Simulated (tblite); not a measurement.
Run report: C2H3Al, geometry relaxation

System: C2H3Al (ethynylalumane).
Method: GFN2-xTB geometry optimisation, gas phase (tblite 0.8.0).

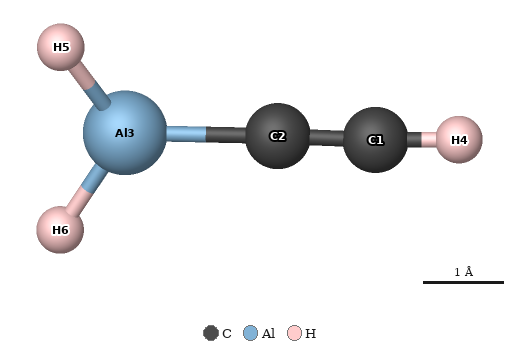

The structure as given in the input (ball-and-stick view, seen at a tilt; atoms are numbered from 1 in the order of the input). Sticks mark near contacts. Bond lengths as drawn: Al–C 1.93 Å, Al–H 1.58 to 1.63 Å, C–C 1.24 Å and C–H 1.05 Å.

### Input
```
{"job": {"kind": "relax", "xc": "GFN2-xTB", "basis": "xTB"}, "charge": 0, "multiplicity": 1}
C      1.854500     0.338200     0.108200
C      0.644100     0.091600     0.077100
Al    -1.239400    -0.331700     0.052000
H      2.876000     0.600900     0.105100
H     -2.275900     0.708700    -0.654800
H     -1.853200    -1.403700     1.042300
```

The first line tells a small driver script what to run in tblite; the rest is the geometry in Å.

Command:
```bash
OMP_NUM_THREADS=1 python <driver script> task.json out
```

### Output
```
step      E/eV     max force
  0    -184.70362    2.285
  1    -184.65041    5.480
  2    -184.76789    0.798
  3    -184.78875    0.643
  4    -184.82531    0.461
  5    -184.82943    0.316
  6    -184.83276    0.132
  7    -184.83302    0.083
  8    -184.83355    0.099
  9    -184.83409    0.134
 10    -184.83486    0.144
 11    -184.83524    0.085
 12    -184.83538    0.039
 13    -184.83546    0.041
 14    -184.83560    0.068
 15    -184.83578    0.077
 16    -184.83594    0.048
 17    -184.83604    0.033
 18    -184.83614    0.043
 19    -184.83631    0.085
 20    -184.83655    0.112
 21    -184.83677    0.088
 22    -184.83687    0.035
 23    -184.83691    0.022
 24    -184.83695    0.031
 25    -184.83699    0.032
 26    -184.83701    0.017
 27    -184.83702    0.003
```

### Trajectory as extended XYZ (Å, eV, eV/Å), 28 frames, from step=0 to step=27
```
6
Properties=species:S:1:pos:R:3:forces:R:3 step=0 energy=-184.70362
C     1.8545    0.3382    0.1082   -2.0820  -0.3440  -0.1390
C     0.6441    0.0916    0.0771    2.2700   0.2270  -0.1220
Al   -1.2394   -0.3317    0.0520   -0.6560   0.7630   0.5290
H     2.8760    0.6009    0.1051    0.0250  -0.0290   0.0610
H    -2.2759    0.7087   -0.6548    0.3760  -0.6820   0.1260
H    -1.8532   -1.4037    1.0423    0.0660   0.0640  -0.4550
6
Properties=species:S:1:pos:R:3:forces:R:3 step=1 energy=-184.65041
C     1.8248    0.3333    0.1062    5.3360   1.2460   0.0360
C     0.6766    0.0949    0.0754   -4.7330  -1.2010  -0.2740
Al   -1.2488   -0.3208    0.0596   -0.0530   0.7290   0.4830
H     2.8764    0.6004    0.1059   -0.8760  -0.2660   0.0580
H    -2.2705    0.6990   -0.6530    0.2860  -0.5610   0.0880
H    -1.8522   -1.4028    1.0358    0.0410   0.0520  -0.3920
6
Properties=species:S:1:pos:R:3:forces:R:3 step=2 energy=-184.76789
C     1.8461    0.3387    0.1060    0.0420   0.0930  -0.0780
C     0.6589    0.0893    0.0736   -0.0630  -0.2020  -0.1430
Al   -1.2510   -0.3148    0.0636   -0.1650   0.6250   0.4680
H     2.8719    0.5990    0.1064   -0.0770  -0.0590   0.0520
H    -2.2679    0.6941   -0.6522    0.2380  -0.5140   0.0750
H    -1.8518   -1.4023    1.0324    0.0240   0.0570  -0.3750
6
Properties=species:S:1:pos:R:3:forces:R:3 step=3 energy=-184.78875
C     1.8470    0.3405    0.1044   -0.2870   0.0090  -0.0750
C     0.6588    0.0856    0.0708    0.1180  -0.1210  -0.1120
Al   -1.2553   -0.3024    0.0727   -0.0310   0.4820   0.4250
H     2.8699    0.5977    0.1074    0.0480  -0.0280   0.0440
H    -2.2630    0.6839   -0.6506    0.1500  -0.4000   0.0410
H    -1.8512   -1.4012    1.0251    0.0030   0.0580  -0.3240
6
Properties=species:S:1:pos:R:3:forces:R:3 step=4 energy=-184.82531
C     1.8429    0.3460    0.0983   -0.3930  -0.0500  -0.0420
C     0.6582    0.0717    0.0603    0.1830   0.0500  -0.0040
Al   -1.2649   -0.2575    0.1093    0.3680  -0.0670   0.2690
H     2.8671    0.5937    0.1114    0.0830  -0.0190   0.0100
H    -2.2470    0.6464   -0.6459   -0.1810   0.0310  -0.1080
H    -1.8500   -1.3964    0.9964   -0.0600   0.0560  -0.1240
6
Properties=species:S:1:pos:R:3:forces:R:3 step=5 energy=-184.82943
C     1.8405    0.3466    0.0972   -0.1400   0.0030  -0.0290
C     0.6578    0.0705    0.0592    0.0870   0.0350   0.0070
Al   -1.2606   -0.2541    0.1166    0.2540  -0.0620   0.1780
H     2.8673    0.5929    0.1119    0.0040  -0.0350   0.0030
H    -2.2480    0.6433   -0.6470   -0.1460   0.0210  -0.0740
H    -1.8507   -1.3952    0.9920   -0.0600   0.0390  -0.0840
6
Properties=species:S:1:pos:R:3:forces:R:3 step=6 energy=-184.83276
C     1.8379    0.3483    0.0953    0.1220   0.0500  -0.0090
C     0.6581    0.0694    0.0579   -0.0060   0.0190   0.0250
Al   -1.2516   -0.2504    0.1288    0.0110  -0.0150   0.0050
H     2.8663    0.5907    0.1125   -0.0200  -0.0340  -0.0090
H    -2.2517    0.6390   -0.6494   -0.0530  -0.0230   0.0040
H    -1.8528   -1.3930    0.9846   -0.0550   0.0030  -0.0170
6
Properties=species:S:1:pos:R:3:forces:R:3 step=7 energy=-184.83302
C     1.8386    0.3490    0.0950    0.0740   0.0360  -0.0070
C     0.6588    0.0697    0.0582    0.0080   0.0220   0.0270
Al   -1.2505   -0.2504    0.1300   -0.0110  -0.0030  -0.0130
H     2.8662    0.5901    0.1125    0.0200  -0.0230  -0.0100
H    -2.2529    0.6384   -0.6495   -0.0380  -0.0310   0.0140
H    -1.8539   -1.3927    0.9838   -0.0530  -0.0010  -0.0110
6
Properties=species:S:1:pos:R:3:forces:R:3 step=8 energy=-184.83355
C     1.8409    0.3510    0.0942   -0.0430   0.0000  -0.0050
C     0.6607    0.0712    0.0596    0.0360   0.0310   0.0300
Al   -1.2489   -0.2505    0.1316   -0.0370   0.0160  -0.0370
H     2.8671    0.5884    0.1120    0.0980   0.0010  -0.0110
H    -2.2561    0.6363   -0.6494   -0.0110  -0.0420   0.0270
H    -1.8573   -1.3923    0.9819   -0.0430  -0.0060  -0.0040
6
Properties=species:S:1:pos:R:3:forces:R:3 step=9 energy=-184.83409
C     1.8435    0.3533    0.0933   -0.1110  -0.0260  -0.0010
C     0.6629    0.0733    0.0617    0.0470   0.0370   0.0300
Al   -1.2479   -0.2505    0.1325   -0.0460   0.0250  -0.0460
H     2.8697    0.5865    0.1113    0.1320   0.0150  -0.0140
H    -2.2599    0.6333   -0.6488    0.0080  -0.0440   0.0320
H    -1.8619   -1.3920    0.9799   -0.0300  -0.0060  -0.0020
6
Properties=species:S:1:pos:R:3:forces:R:3 step=10 energy=-184.83486
C     1.8476    0.3573    0.0918   -0.1350  -0.0490   0.0070
C     0.6664    0.0774    0.0660    0.0380   0.0410   0.0270
Al   -1.2471   -0.2501    0.1329   -0.0370   0.0240  -0.0390
H     2.8758    0.5834    0.1097    0.1130   0.0210  -0.0180
H    -2.2663    0.6276   -0.6470    0.0260  -0.0360   0.0260
H    -1.8703   -1.3916    0.9765   -0.0040  -0.0010  -0.0040
6
Properties=species:S:1:pos:R:3:forces:R:3 step=11 energy=-184.83524
C     1.8496    0.3590    0.0912   -0.0730  -0.0420   0.0120
C     0.6680    0.0803    0.0688    0.0090   0.0370   0.0230
Al   -1.2475   -0.2496    0.1323   -0.0130   0.0110  -0.0170
H     2.8804    0.5818    0.1085    0.0440   0.0110  -0.0200
H    -2.2693    0.6239   -0.6456    0.0230  -0.0210   0.0120
H    -1.8750   -1.3914    0.9747    0.0100   0.0050  -0.0090
6
Properties=species:S:1:pos:R:3:forces:R:3 step=12 energy=-184.83538
C     1.8497    0.3588    0.0913   -0.0070  -0.0260   0.0120
C     0.6680    0.0816    0.0700   -0.0150   0.0300   0.0200
Al   -1.2480   -0.2494    0.1316    0.0060   0.0000   0.0000
H     2.8821    0.5816    0.1077   -0.0090  -0.0010  -0.0200
H    -2.2696    0.6226   -0.6450    0.0120  -0.0090   0.0000
H    -1.8759   -1.3913    0.9742    0.0130   0.0060  -0.0120
6
Properties=species:S:1:pos:R:3:forces:R:3 step=13 energy=-184.83546
C     1.8495    0.3581    0.0917    0.0310  -0.0130   0.0110
C     0.6675    0.0827    0.0708   -0.0250   0.0250   0.0190
Al   -1.2483   -0.2493    0.1311    0.0130  -0.0050   0.0090
H     2.8825    0.5816    0.1071   -0.0350  -0.0090  -0.0190
H    -2.2692    0.6220   -0.6447    0.0030  -0.0030  -0.0080
H    -1.8758   -1.3911    0.9739    0.0120   0.0050  -0.0130
6
Properties=species:S:1:pos:R:3:forces:R:3 step=14 energy=-184.83560
C     1.8494    0.3565    0.0925    0.0670   0.0050   0.0070
C     0.6666    0.0852    0.0727   -0.0300   0.0170   0.0170
Al   -1.2483   -0.2491    0.1308    0.0160  -0.0080   0.0190
H     2.8828    0.5813    0.1055   -0.0570  -0.0190  -0.0160
H    -2.2686    0.6208   -0.6445   -0.0070   0.0060  -0.0180
H    -1.8755   -1.3908    0.9730    0.0100  -0.0020  -0.0100
6
Properties=species:S:1:pos:R:3:forces:R:3 step=15 energy=-184.83578
C     1.8497    0.3545    0.0936    0.0750   0.0190   0.0010
C     0.6655    0.0895    0.0760   -0.0230   0.0090   0.0150
Al   -1.2479   -0.2489    0.1308    0.0110  -0.0040   0.0250
H     2.8829    0.5804    0.1028   -0.0570  -0.0250  -0.0110
H    -2.2685    0.6187   -0.6443   -0.0140   0.0140  -0.0270
H    -1.8755   -1.3903    0.9710    0.0080  -0.0130  -0.0040
6
Properties=species:S:1:pos:R:3:forces:R:3 step=16 energy=-184.83594
C     1.8506    0.3529    0.0946    0.0420   0.0230  -0.0040
C     0.6648    0.0945    0.0800   -0.0070   0.0030   0.0150
Al   -1.2471   -0.2486    0.1314   -0.0020   0.0050   0.0220
H     2.8830    0.5789    0.0998   -0.0290  -0.0240  -0.0070
H    -2.2691    0.6163   -0.6446   -0.0120   0.0170  -0.0310
H    -1.8760   -1.3900    0.9686    0.0080  -0.0250   0.0050
6
Properties=species:S:1:pos:R:3:forces:R:3 step=17 energy=-184.83604
C     1.8515    0.3523    0.0951   -0.0020   0.0190  -0.0060
C     0.6647    0.0980    0.0830    0.0040   0.0010   0.0150
Al   -1.2465   -0.2482    0.1324   -0.0140   0.0130   0.0130
H     2.8831    0.5774    0.0977    0.0070  -0.0170  -0.0050
H    -2.2699    0.6148   -0.6453   -0.0050   0.0150  -0.0270
H    -1.8765   -1.3903    0.9670    0.0100  -0.0300   0.0100
6
Properties=species:S:1:pos:R:3:forces:R:3 step=18 energy=-184.83614
C     1.8522    0.3522    0.0953   -0.0410   0.0120  -0.0070
C     0.6646    0.1009    0.0858    0.0110   0.0000   0.0150
Al   -1.2463   -0.2476    0.1336   -0.0220   0.0180   0.0040
H     2.8833    0.5757    0.0958    0.0380  -0.0110  -0.0040
H    -2.2708    0.6138   -0.6464    0.0030   0.0110  -0.0210
H    -1.8768   -1.3911    0.9658    0.0120  -0.0300   0.0120
6
Properties=species:S:1:pos:R:3:forces:R:3 step=19 energy=-184.83631
C     1.8529    0.3524    0.0957   -0.0850   0.0030  -0.0070
C     0.6643    0.1054    0.0906    0.0190   0.0010   0.0160
Al   -1.2465   -0.2462    0.1355   -0.0290   0.0200  -0.0080
H     2.8839    0.5728    0.0927    0.0670  -0.0040  -0.0020
H    -2.2719    0.6127   -0.6489    0.0130   0.0040  -0.0100
H    -1.8765   -1.3932    0.9642    0.0140  -0.0230   0.0120
6
Properties=species:S:1:pos:R:3:forces:R:3 step=20 energy=-184.83655
C     1.8534    0.3527    0.0963   -0.1120  -0.0020  -0.0070
C     0.6633    0.1122    0.0982    0.0240   0.0010   0.0160
Al   -1.2476   -0.2440    0.1382   -0.0270   0.0150  -0.0200
H     2.8851    0.5683    0.0879    0.0770   0.0000   0.0000
H    -2.2728    0.6117   -0.6531    0.0220  -0.0050   0.0050
H    -1.8752   -1.3970    0.9624    0.0150  -0.0090   0.0070
6
Properties=species:S:1:pos:R:3:forces:R:3 step=21 energy=-184.83677
C     1.8530    0.3529    0.0969   -0.0880   0.0020  -0.0080
C     0.6617    0.1184    0.1056    0.0180   0.0010   0.0140
Al   -1.2493   -0.2416    0.1403   -0.0130   0.0040  -0.0220
H     2.8863    0.5639    0.0832    0.0480  -0.0040   0.0020
H    -2.2727    0.6112   -0.6573    0.0210  -0.0090   0.0140
H    -1.8728   -1.4009    0.9611    0.0140   0.0070   0.0000
6
Properties=species:S:1:pos:R:3:forces:R:3 step=22 energy=-184.83687
C     1.8520    0.3530    0.0972   -0.0310   0.0120  -0.0100
C     0.6605    0.1208    0.1089    0.0000  -0.0020   0.0120
Al   -1.2505   -0.2406    0.1406    0.0020  -0.0060  -0.0150
H     2.8868    0.5620    0.0813    0.0070  -0.0110   0.0040
H    -2.2718    0.6114   -0.6591    0.0130  -0.0080   0.0130
H    -1.8707   -1.4027    0.9610    0.0090   0.0140  -0.0040
6
Properties=species:S:1:pos:R:3:forces:R:3 step=23 energy=-184.83691
C     1.8512    0.3532    0.0971    0.0050   0.0180  -0.0090
C     0.6598    0.1211    0.1097   -0.0090  -0.0030   0.0100
Al   -1.2508   -0.2405    0.1402    0.0090  -0.0090  -0.0070
H     2.8868    0.5615    0.0810   -0.0160  -0.0150   0.0040
H    -2.2710    0.6115   -0.6592    0.0050  -0.0040   0.0080
H    -1.8697   -1.4027    0.9610    0.0060   0.0130  -0.0050
6
Properties=species:S:1:pos:R:3:forces:R:3 step=24 energy=-184.83695
C     1.8506    0.3536    0.0969    0.0240   0.0180  -0.0080
C     0.6593    0.1214    0.1106   -0.0110  -0.0030   0.0070
Al   -1.2509   -0.2407    0.1398    0.0110  -0.0090  -0.0010
H     2.8867    0.5608    0.0808   -0.0270  -0.0150   0.0040
H    -2.2705    0.6113   -0.6590   -0.0010   0.0000   0.0020
H    -1.8691   -1.4025    0.9608    0.0040   0.0090  -0.0040
6
Properties=species:S:1:pos:R:3:forces:R:3 step=25 energy=-184.83699
C     1.8500    0.3546    0.0964    0.0290   0.0130  -0.0050
C     0.6588    0.1222    0.1124   -0.0070  -0.0020   0.0020
Al   -1.2507   -0.2408    0.1394    0.0090  -0.0050   0.0030
H     2.8866    0.5593    0.0804   -0.0270  -0.0110   0.0030
H    -2.2700    0.6108   -0.6590   -0.0050   0.0020  -0.0020
H    -1.8684   -1.4022    0.9603    0.0010   0.0030  -0.0020
6
Properties=species:S:1:pos:R:3:forces:R:3 step=26 energy=-184.83701
C     1.8497    0.3556    0.0959    0.0160   0.0040  -0.0010
C     0.6586    0.1233    0.1142   -0.0020   0.0000   0.0000
Al   -1.2504   -0.2407    0.1395    0.0040  -0.0010   0.0030
H     2.8864    0.5578    0.0798   -0.0130  -0.0040   0.0010
H    -2.2701    0.6103   -0.6593   -0.0040   0.0020  -0.0030
H    -1.8680   -1.4023    0.9597    0.0000  -0.0010   0.0000
6
Properties=species:S:1:pos:R:3:forces:R:3 step=27 energy=-184.83702
C     1.8498    0.3559    0.0958    0.0030   0.0000   0.0000
C     0.6586    0.1239    0.1150    0.0000   0.0010  -0.0010
Al   -1.2503   -0.2406    0.1398    0.0010   0.0010   0.0010
H     2.8864    0.5571    0.0795   -0.0020  -0.0010   0.0010
H    -2.2703    0.6101   -0.6596   -0.0010   0.0000  -0.0010
H    -1.8680   -1.4025    0.9594    0.0000  -0.0010   0.0010
```

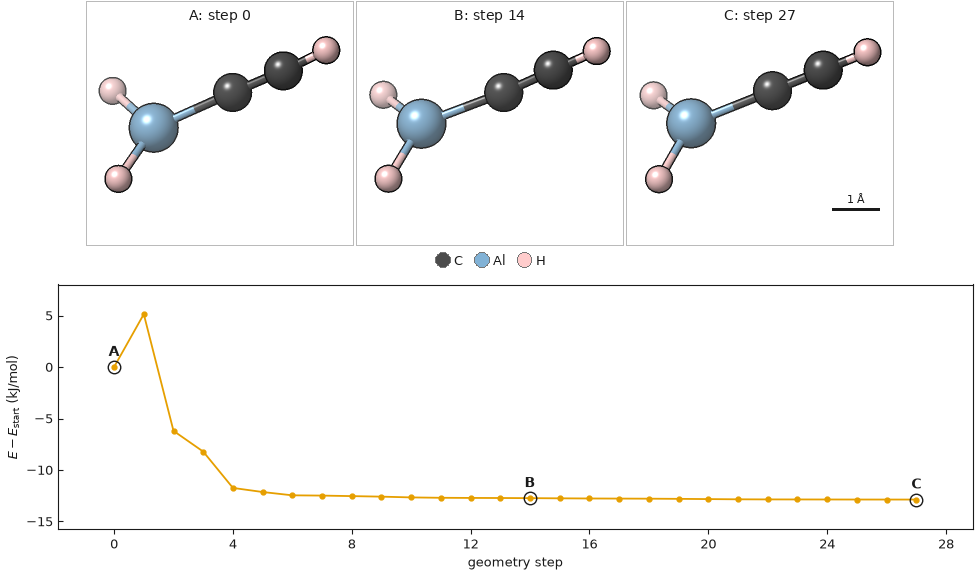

Frames of the relaxation (ball-and-stick view, seen at a tilt) above the curves, on which the letters mark them (steps are counted from 0).

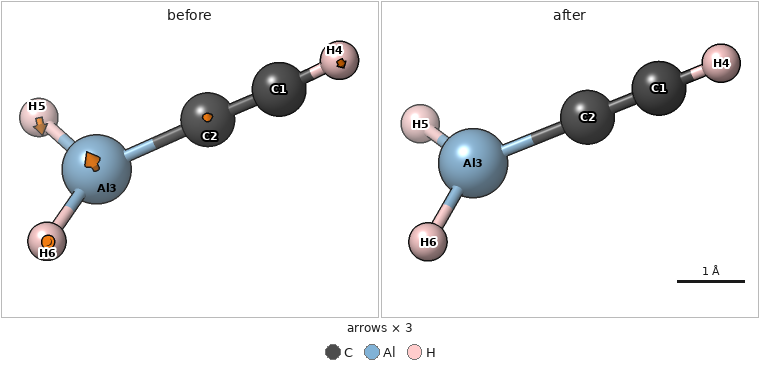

Before (left) and after (right) the relaxation, at one scale (ball-and-stick view, seen at a tilt). The orange arrows give the displacements, magnified 3 times. Al3 moves most after the best rigid fit: 0.13 Å. By element the largest moves are Al 0.13 Å, H 0.10 Å, C 0.05 Å. Distances before and after: Al3–H5 1.630 → 1.550 Å, Al3–H6 1.583 → 1.550 Å, C1–C2 1.236 → 1.214 Å, C2–Al3 1.931 → 1.944 Å. Among the angles that change: C2–Al3–H5 119.1° → 122.5°, C2–C1–H4 176.7° → 180.0°, H5–Al3–H6 117.2° → 114.9°. Over 27 geometry steps the energy falls by 12.9 kJ/mol. The largest force component goes from 2.3 to 0.003 eV/Å. (Atoms are counted from 1 in the order of the input.)

### Summary

```tsv
quantity	value
outcome	converged
total energy	−184.8370 eV
hardware	1 CPU thread, shared host
peak memory	0.19 GiB
```

Timing: the GFN2-xTB geometry optimisation behind this (6 atoms in its input) needed 0.07 s of wall time on one thread of Arm Neoverse V1. The machine was shared with other jobs, which can slow a run.
